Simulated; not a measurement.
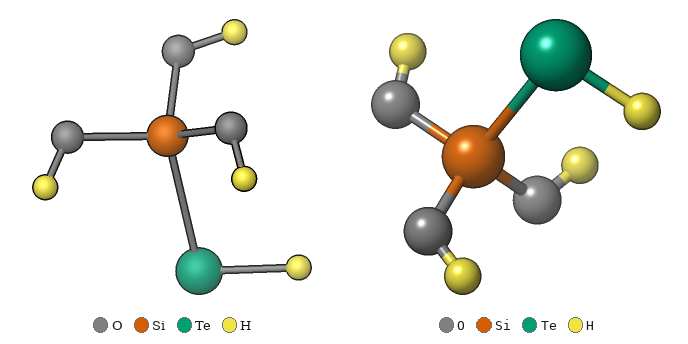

Both panels show the same species.

The geometry was computed by an optimisation with PBE0-D4/def2-TZVP.

Description:

It has 9 atoms: 4 hydrogen, 3 oxygen, 1 silicon and 1 tellurium (H4O3SiTe). Its SMILES string is `O[Si](O)(O)[TeH]`. It has no ring. Among its groups: Si–O bond. The point group is C1. Coordination: 3 O bent; 1 Si tetrahedral; 1 Te bent.

More results for the same structure follow; atom numbers are the same in all pictures, views and colours differ.

Geometry

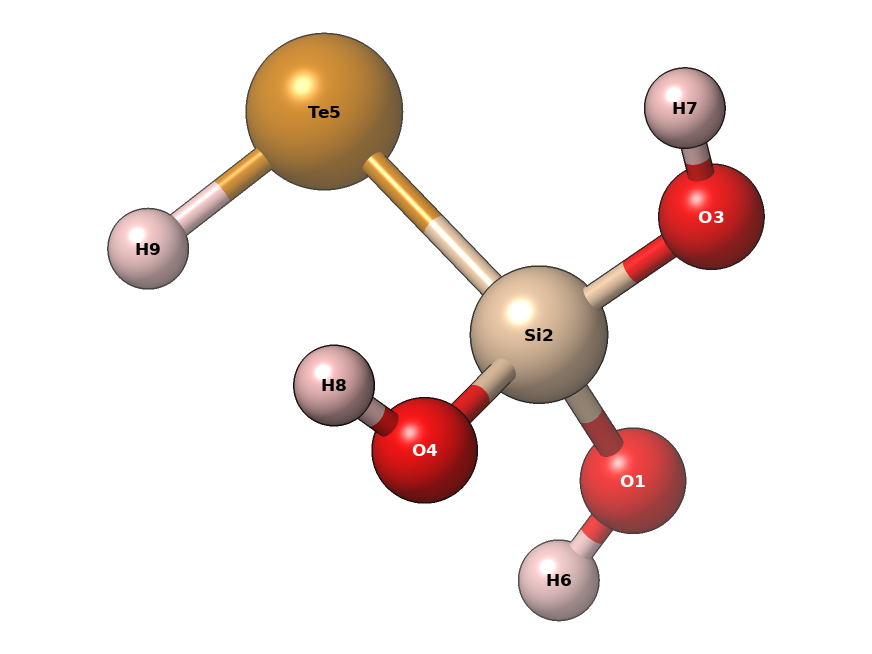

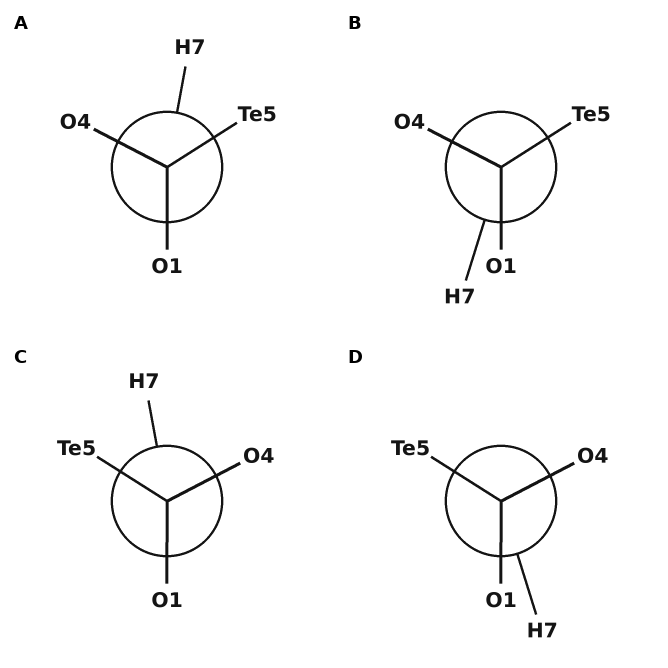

Atoms fade into the background with distance from the viewer. Bonds that would overlap in a projection are set slightly apart.

Which Newman projection shows the view along Si2–O3, with Si2 in front?

C. The torsion angle Te5–Si2–O3–H7 is 47°, synclinal (gauche).

Vibrations

Harmonic vibrations computed with RKS PBE0-D4/def2-TZVP, core potentials on Te at a stationary point of the same level.

List the wavenumbers.

21 modes: 98, 105, 168, 193, 220, 250, 313, 327, 351, 441, 556, 793, 816, 827, 859, 979, 1006, 2153, 3921, 3933, 3934 cm⁻¹.

Electronic properties

Properties computed with RKS PBE-D4/def2-TZVPP, core potentials on Te.

Estimate the HOMO energy (Kohn–Sham orbital).

−5.59 eV.

What is the dispersion correction?

−24.1 kJ/mol.

What is the LUMO energy (Kohn–Sham orbital)?

−1.38 eV.

Estimate the dipole moment.

2.14 D.

Charges

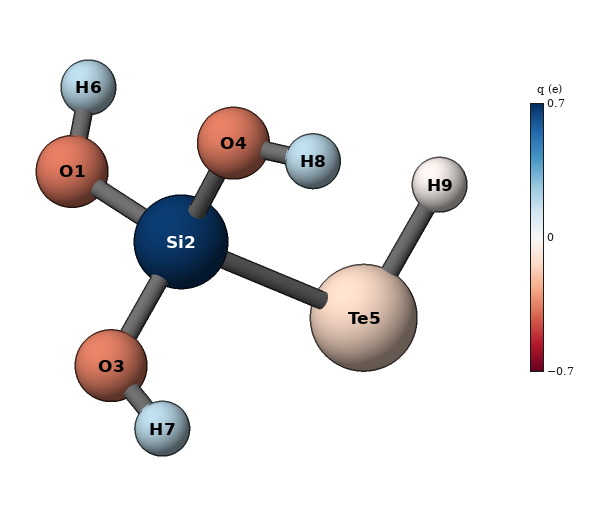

Atoms are coloured by their Mulliken charges. Level of theory: RKS B3LYP-D4/def2-TZVPP, core potentials on Te.

List the Mulliken charges.

```tsv
atom	value (e)
O1	−0.36
Si2	0.67
O3	−0.35
O4	−0.36
Te5	−0.13
H6	0.19
H7	0.19
H8	0.19
H9	−0.03
```

Mulliken values depend strongly on the basis set and can even reverse the polarity of a bond.

Wall-clock times with 9 atoms in the input: PBE-D4/def2-TZVPP single point, 2.9 s; B3LYP-D4/def2-TZVPP single point, 6 s; PBE0-D4/def2-TZVP relaxation, 97 s; PBE0-D4/def2-TZVP vibrational analysis, 2.9 min. They ran on 4 threads (processor not recorded). This isn't a like-for-like benchmark. The program was a development build.
